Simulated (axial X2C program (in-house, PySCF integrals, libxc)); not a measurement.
## Relativistic diatomic calculation, with input and output: PtN⁺

- system: PtN⁺, single determinant with M_S = 0 and |Λ| = 0.
- method: PBE0, spin-free X2C-1e, Pt dyall-cv3z, N dyall-av3z (cores contracted) (axial X2C program (in-house, PySCF integrals, libxc))

**Key numbers**

```
                 quantity                                                                 value
                  outcome                                                             converged
           bond length rₑ                                                               1.610 Å
                       ωₑ                                                             1129 cm⁻¹
    energy at the minimum                                                  −18470.15447 hartree
depth below the fragments                                                               3.08 eV
                 hardware  1 thread of Arm Neoverse V2, 24 GiB of memory available, shared host
                wall time                                                                 6.5 s
              peak memory                                                              0.94 GiB
```

**Notes**

To bear in mind: 5 of the 10 points asked for were kept.

**Input file**
```
{"zs": [78, 7], "q": 1, "bas": ["dyall-cv3z", "dyall-av3z"], "levels": ["PBE0", "HF", "TPSS"], "cc": true, "r0": 1.72, "thr": -2.0, "nmax": 90, "npts": 10, "nst": 2, "ntry": 6}
```

The line is the task of a batch: nuclear charges, charge, bases, the levels to run, a first guess of the distance and further settings. This report covers PBE0 without spin-orbit coupling. The log is that of the reference distance 1.634 Å.

The run was one of a batch that the task file lists, launched with:
```bash
python <driver script> task.json out
```

**Output**
```
spin-free X2C-1e  PBE0
basis functions 235  fitting functions 1149  grid points 5075
iter        total energy     max residual
   1     -18470.118454378     7.75e+00
   2     -18470.153858171     2.29e-03
   3     -18470.153859908     1.84e-03
   4     -18470.153860991     9.30e-04
   5     -18470.153861035     3.51e-04
   6     -18470.153861202     2.46e-05
   7     -18470.153861202     1.63e-05
converged
one-electron -25643.82804309  Coulomb 7364.37272189  exact exchange -90.43310851  xc functional -277.08964029  nuclear repulsion 176.82420879
```

**The points of the curve**

| R (Å) | E (hartree) | dipole (D; origin at the first atom, positive when the second is positive) | highest filled (eV) | lowest empty (eV) |
| --- | --- | --- | --- | --- |
| 1.536 | −18470.147289 | −0.17 | −15.03 | −11.93 |
| 1.585 | −18470.153719 | −0.21 | −15.04 | −12.07 |
| 1.634 | −18470.153861 | −0.23 | −15.05 | −12.20 |
| 1.691 | −18470.148134 | −0.21 | −15.06 | −12.32 |
| 1.748 | −18470.137870 | −0.17 | −15.06 | −12.42 |

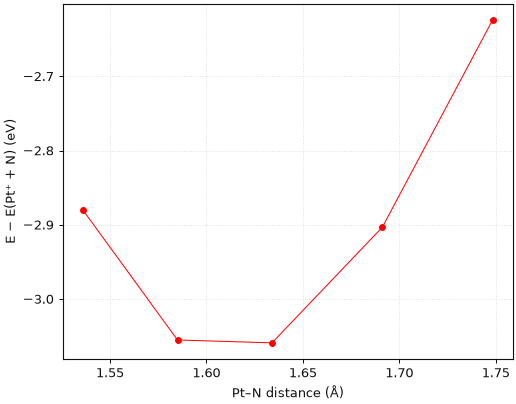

Energy at 5 bond lengths, for one set of occupations held fixed; the line joins the points. A polynomial of degree 3 through 5 points gives rₑ = 1.610 Å, ωₑ = 1129 cm⁻¹ and Bₑ = 0.4977 cm⁻¹. The minimum lies 3.08 eV below Pt⁺ + N, each computed as one determinant at the same level.

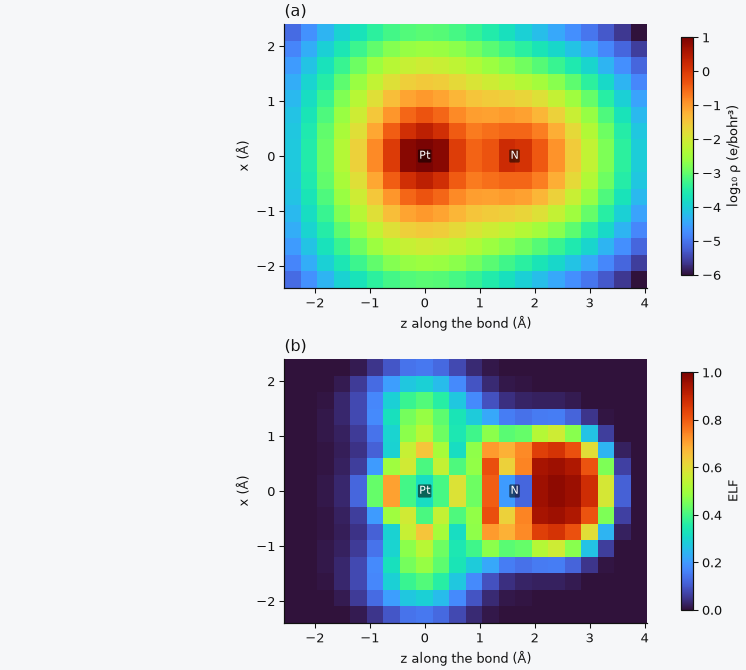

(a) electron density on a logarithmic scale; (b) electron localisation function, in a plane that holds the axis, at 1.63 Å, on points 0.3 Å apart (one half computed, the other mirrored); the structure near the nuclei is finer than these points.

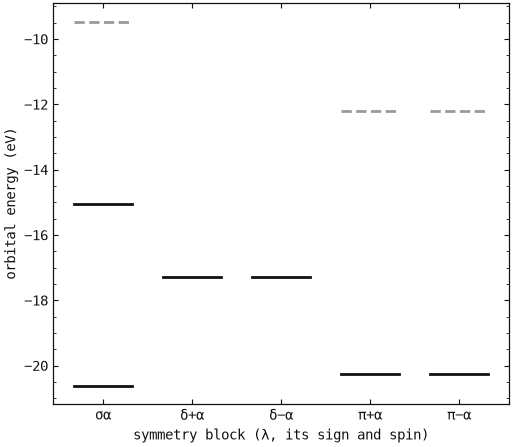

Orbital energies near the frontier at 1.63 Å, filled (solid) and empty (dashed); a label such as π−α means λ = −1 and α spin, and the β levels equal the α ones. The highest filled orbital (σα; 36 % Pt s, 31 % N p) lies at −15.05 eV, the lowest empty one (π−α; 47 % N p, 35 % Pt d) at −12.20 eV.
